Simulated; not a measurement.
# Pair distribution of 63SiO₂–21K₂O–16Na₂O (mol %) glass

A 63SiO₂–21K₂O–16Na₂O (mol %) glass at 2.37 g/cm³. The cell comes from a melt at 4000 K, run with the pair potential of Pedone and co-workers (2006) and cooled to 300 K at 10 K/ps. After that cell and atoms were relaxed with PBE, which took the density from 2.50 to 2.37 g/cm³. g(r) compares the number of pairs at each distance with that of a uniform spread of atoms, here smoothed by 0.05 Å. Other pairs aren't drawn.

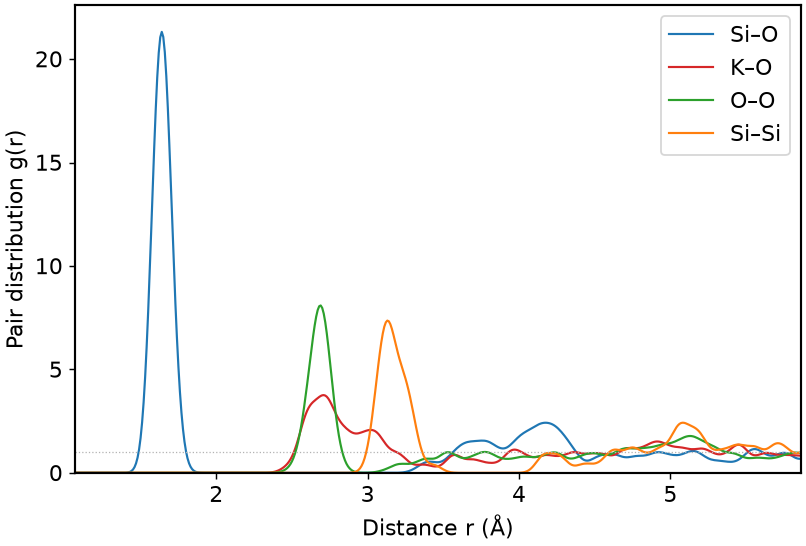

The Si–O bonds average 1.65 Å, with a spread of 0.04 Å, and no Si–O pair lies between 1.76 and 3.31 Å, so neighbours can be counted without a choice of cutoff: every Si atom has four. The first O–O peak is at 2.68 Å, 1.63 times the bond length; in a regular tetrahedron the edge is 1.63 times the distance from the centre to a corner. g(r) of K–O peaks at 2.7 Å. Counted to 3.4 Å, a K atom has 6.1 O neighbours on average, and 0.1 Å less or more makes that 5.9 or 6.2. Beyond 5.9 Å, half the width of the box, the cell's own copies would show.

Values given without a source come from calculations.

Cost of the run (cell relaxation, PBE, K8Na6Si12O31, 114 atoms, k-mesh 1×1×1, cutoff 420 eV): 10 min of wall time on 4 threads of AMD EPYC 7R13 (Zen 3), shared host.
